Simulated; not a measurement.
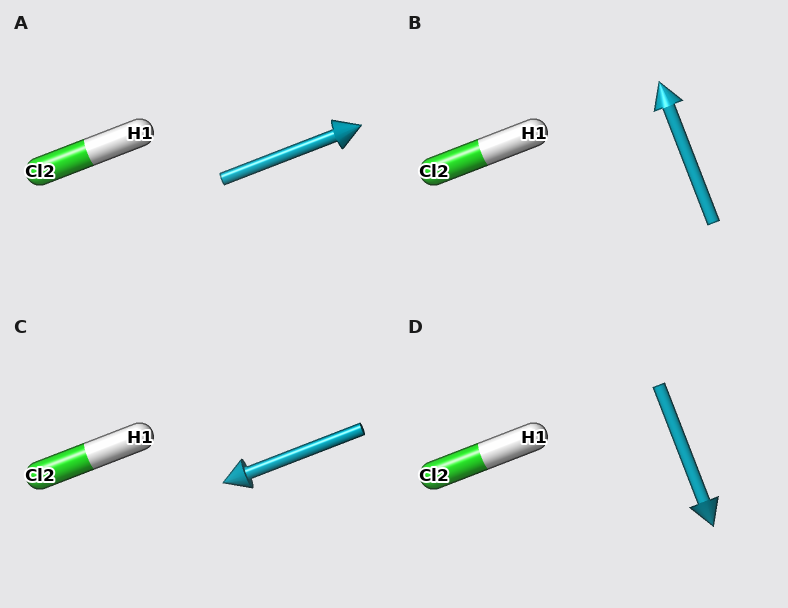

The same molecule four times, each with an arrow. The geometry was computed by an optimisation with PBE0-D4/def2-TZVP. Properties computed with RKS PBE0-D4/def2-TZVP.

> Which arrow points along the dipole moment, from the negative to the positive end?

A. The dipole moment is 1.26 D; it points from the side of Cl2 to the side of H1 (the outermost atoms at the two ends).

Cost: the PBE0-D4/def2-TZVP relaxation behind this (2 atoms in its input) took 1.5 s of wall time on 4 threads of Intel Xeon at 2.5 GHz. The host was shared, so the time is rough. The program was a development build.
